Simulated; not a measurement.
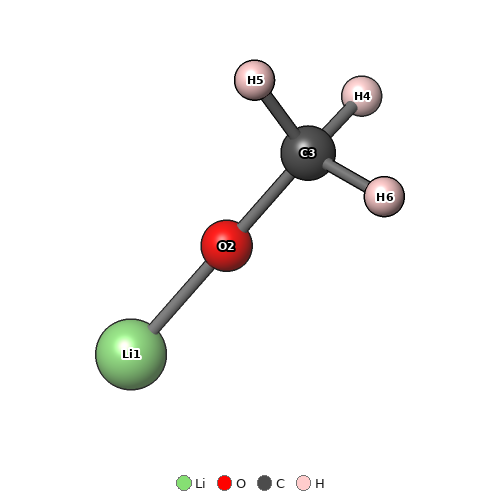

The system is CH₃LiO (SMILES [Li][O]C) with the probe Br-; the picture shows it without the atoms that are moved over the map. The probe is moved over a plane parallel to the molecule's main plane, 2.96 Å above it. First axis: x of the probe's Br atom. Second axis: y of the probe's Br atom. Nothing is relaxed (molecule and probe rigid). The grid has 21 × 17 points. Points are written as (first, second). Energies are in kJ/mol, from the lowest grid point. Theory: RHF/def2-SVPD.

Range: x of the probe's Br atom from −3.40 to 3.40 Å; y of the probe's Br atom from −2.72 to 2.72 Å.

What will the energy surface look like?

The lowest grid point is at (−3.06 Å, 0.00 Å) [nearest 1 Li at 3.34 Å]. No other kind of well shows on this grid. The highest grid point, (1.70 Å, 0.34 Å) [nearest 1 H at 2.34 Å], lies 181 kJ/mol above the lowest. Fitted over the points near the minimum, the curvatures are about 0.17 and 0.27 eV/Å² along the soft and the stiff direction.

```tsv
y of the probe's Br atom ↓, x of the probe's Br atom →	−3.06	−2.38	−1.70	−1.02	−0.34	0.34	1.02	1.70	2.38	3.06
2.72	38	44	55	70	85	97	105	108	108	106
2.04	26	32	47	68	90	108	119	124	120	114
1.36	13	20	39	68	99	125	143	150	141	125
0.68	4	11	33	70	110	143	166	175	160	135
0.00	0	7	32	72	116	150	173	180	164	138
−0.68	4	11	34	70	110	141	160	166	153	133
−1.36	13	20	39	68	99	123	138	143	136	123
−2.04	26	32	47	68	91	108	119	122	120	114
−2.72	38	44	55	70	86	98	106	109	109	107
```

The table holds every second grid line.

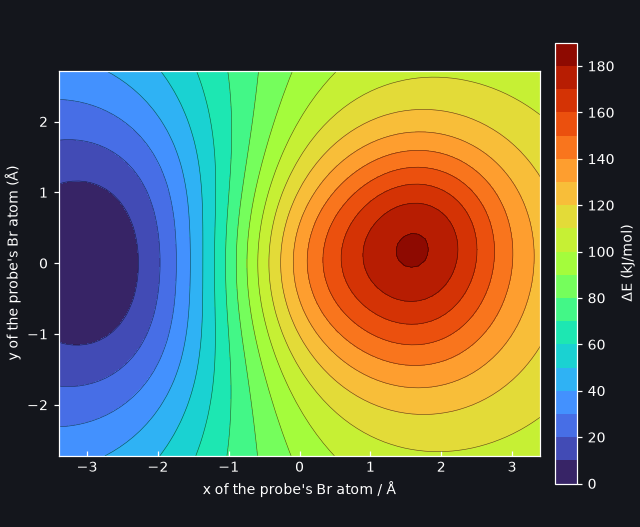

The picture shows filled contours. Between grid points the surface is interpolated.

Time for the 357 points that were run: 35 min on 1 thread of Arm Neoverse N1, with other jobs on the host.
